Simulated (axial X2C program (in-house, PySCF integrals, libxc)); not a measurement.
# Relativistic diatomic calculation for ZrLi⁻

ZrLi⁻, single determinant with Ω = 1. Computed at this level: BHandHLYP, two-component X2C with atomic mean-field Coulomb and Gaunt terms, Zr dyall-acv3z, Li dyall-av3z (cores contracted) (axial X2C program (in-house, PySCF integrals, libxc)).

## The input
```
{"zs": [40, 3], "q": -1, "bas": ["dyall-acv3z", "dyall-av3z"], "levels": ["PBE0", "HF", "BHandHLYP"], "cc": true, "r0": 2.87, "thr": -2.0, "nmax": 90, "npts": 10, "nst": 2, "ntry": 6}
```

The line is the task of a batch: nuclear charges, charge, bases, the levels to run, a first guess of the distance and further settings. This report covers BHandHLYP with spin-orbit coupling. The log is that of the reference distance 3.069 Å.

Hardware: 1 thread of Arm Neoverse N1, 24 GiB of memory available, shared host.

Launched within a batch (the task file carries these settings):
```bash
python <driver script> task.json out
```

## The program's output
```
two-component X2C + atomic mean field  BHandHLYP
basis functions 221  fitting functions 963  grid points 5087
iter        total energy     max residual
   1      -3604.407365829     9.87e-02
   2      -3604.409195475     2.67e-03
   3      -3604.409353181     1.87e-03
   4      -3604.409456486     8.22e-04
   5      -3604.409512181     5.68e-04
   6      -3604.409571410     5.98e-04
   7      -3604.409622082     4.64e-04
   8      -3604.409685928     2.92e-04
   9      -3604.409707244     1.40e-04
  10      -3604.409710620     5.80e-05
  11      -3604.409711351     3.32e-05
  12      -3604.409711756     3.35e-05
  13      -3604.409712226     1.96e-05
  14      -3604.409712367     6.29e-06
  15      -3604.409712391     2.44e-06
  16      -3604.409712395     1.21e-06
  17      -3604.409712395     9.77e-07
converged
one-electron -5022.80067874  Coulomb 1516.32693154  exact exchange -57.44535020  xc functional -59.58408664  nuclear repulsion 20.69119104  atomic mean-field constant -1.59771940
```

## The points of the curve

```
R (Å)   E (hartree)  dipole (D; origin at the first atom, positive when the second is positive)  highest filled (eV)  lowest empty (eV)
2.885  −3604.409005                                                                      −10.16                 0.19               1.29
2.977  −3604.409575                                                                      −10.32                 0.17               1.30
3.069  −3604.409712                                                                      −10.41                 0.15               1.30
3.176  −3604.409448                                                                      −10.42                 0.12               1.31
3.284  −3604.408828                                                                      −10.36                 0.09               1.31
```

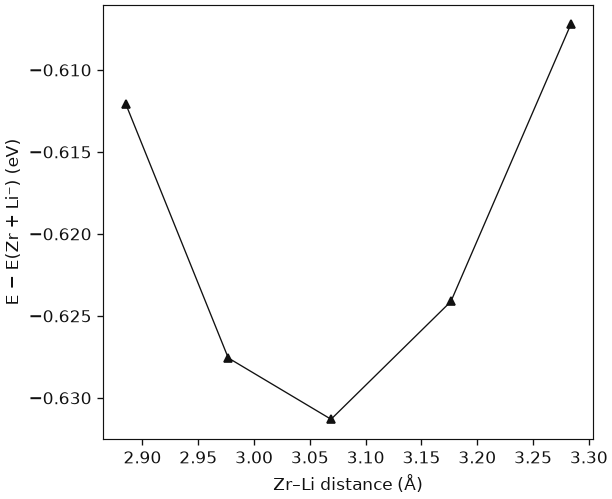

Energy at 5 bond lengths, for one set of occupations held fixed; the line joins the points. A polynomial of degree 3 through 5 points gives rₑ = 3.057 Å, ωₑ = 217.1 cm⁻¹ and Bₑ = 0.2772 cm⁻¹. The minimum lies 0.63 eV below Zr + Li⁻, each computed as one determinant at the same level.

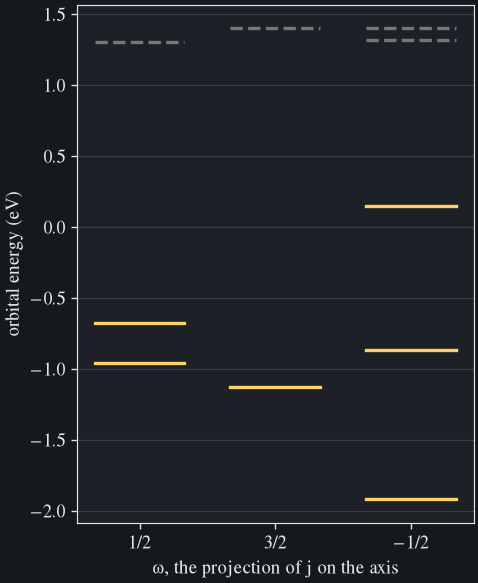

Orbital energies near the frontier at 3.07 Å, filled (solid) and empty (dashed). The highest filled spinor (−1/2; 35 % Li p, 28 % Li s) lies at 0.15 eV, the lowest empty one (1/2; 58 % Li p, 24 % Zr p) at 1.30 eV. A filled level above zero is held only by the finite basis .

## Summary

```
                 quantity                                      value
                  outcome  converged; a filled level lies above zero
           bond length rₑ                                    3.057 Å
                       ωₑ                                 217.1 cm⁻¹
    energy at the minimum                        −3604.40972 hartree
depth below the fragments                                    0.63 eV
                wall time                                       12 s
```

## Notes

The highest filled level (BHandHLYP, up to 0.19 eV) lies above zero. That is common for anions, where the functional's self-interaction leaves the outer electrons unbound; only the finite basis holds them, so such levels depend on it. To bear in mind: 5 of the 10 points asked for were kept.
